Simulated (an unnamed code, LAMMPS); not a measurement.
liquid N-methylformamide at 298 K: intrinsic-atomic-orbital charge (valence less population).

Computed with the unnamed code: Kohn-Sham DFT, r2SCAN+D4, PAW (set soft_2), plane waves. Run with cutoff 500 eV, 1×1×1 k-mesh, Gaussian occupations, smearing width 0.025 eV, threads 4, outputs asked (dos, eigenvalues, forces, populations, stress), repeats 1×1×1. One k-point samples the zone, so gaps and level spacings can miss the band edges. The pressure of a single frame lacks the kinetic term. Only the Γ point is sampled, in a cell whose shortest periodic width is 13 Å.

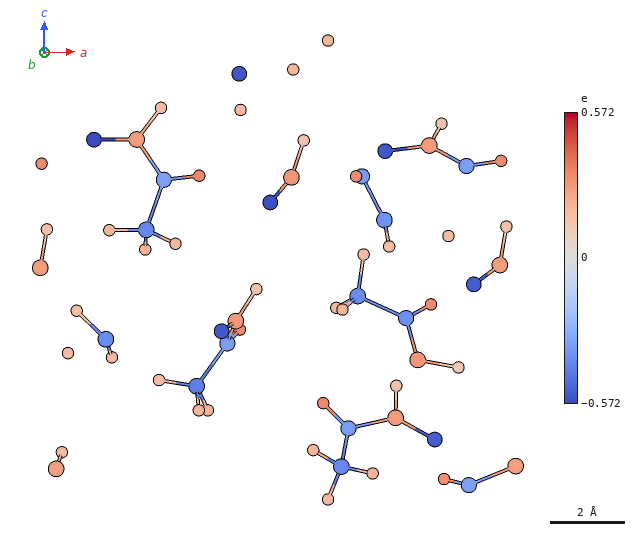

Atoms coloured by intrinsic-atomic-orbital charge (valence less population). Drawn is a slice 4 Å thick, seen along the normal of the ac plane. Bonds to atoms that aren't drawn are left out.

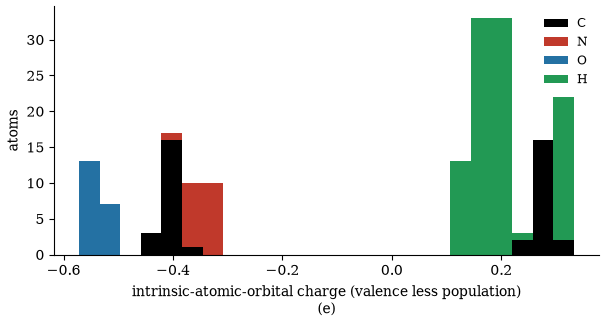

Intrinsic-atomic-orbital charge (valence less population) as a stacked histogram.

**Question.** What does this show?

Of the intrinsic-atomic-orbital charge (valence less population) by atom, the largest in size is -0.572 e, on O31; means by element: C -0.062, N -0.348, O -0.540, H 0.202. Electrons move towards the most electronegative element, O, which turns negative.

Wall times in the study that this comes from, which may hold more runs than are used here (H5C2NO, 180 atoms), on shared hosts:

| program | run | level | k-mesh | cutoff | hardware | wall time |
| --- | --- | --- | --- | --- | --- | --- |
| unnamed code | SCF and DOS | r2SCAN+D4 | 1×1×1 | 500 eV | 4 threads of Arm Neoverse V2 | 77 s |

[Hosts, paths, dates, database ids (printed as entryN), source tags and the programs' standing remarks are cut or masked in the printed files.]
